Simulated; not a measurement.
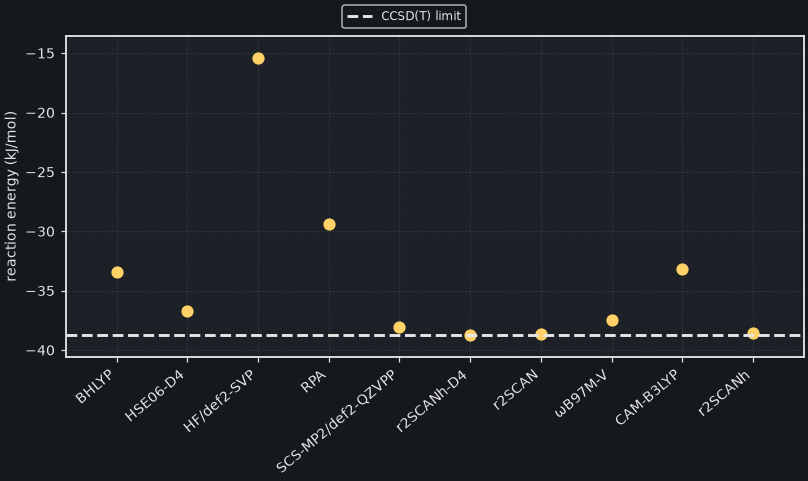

Electronic reaction energy of CH₄AlCl₂N (C[NH][Al]([Cl])[Cl]) + C₂H₆S (CCS) → C₃H₈S (CCSC) + AlNH₂Cl₂ ([NH2][Al]([Cl])[Cl]) (SMILES in brackets) at several levels (functionals in def2-TZVPP unless a basis is named), isolated molecules at PBE0-D4 triple-zeta geometries, minima by their frequencies, no zero-point or thermal terms. The line is frozen-core CCSD(T) at the basis limit (MP2 extrapolated from triple and quadruple zeta, plus CCSD(T) less MP2 in a smaller set). RPA holds a correlation term that converges slowly with the basis, so part of the distance to the limit is basis error. No dispersion term is added to BHLYP, r2SCAN, CAM-B3LYP and r2SCANh. The distance of HF/def2-SVP and SCS-MP2/def2-QZVPP to the limit includes basis error. The limit lies 4.1 kJ/mol from CCSD(T)/def2-TZVPP, so the line itself is uncertain by a part of that.

### What do zero-point energy and temperature add?

Zero-point change 1.7 kJ/mol; at 298.15 K and 1 bar the CCSD(T) limit plus thermal terms gives an enthalpy of reaction of −37.0 and a free energy of −35.7 kJ/mol (harmonic PBE0-D4 modes, ideal gas).

### Give the values.

```tsv
level	kJ/mol	less CCSD(T) limit
BHLYP	−33.4	5.3
HSE06-D4	−36.7	2.0
HF/def2-SVP	−15.4	23.3
RPA	−29.4	9.3
SCS-MP2/def2-QZVPP	−38.1	0.6
r2SCANh-D4	−38.7	−0.1
r2SCAN	−38.7	0.0
ωB97M-V	−37.5	1.2
CAM-B3LYP	−33.1	5.5
r2SCANh	−38.6	0.1
CCSD(T) limit	−38.7	0.0
```

Note: one conformer of each flexible molecule.
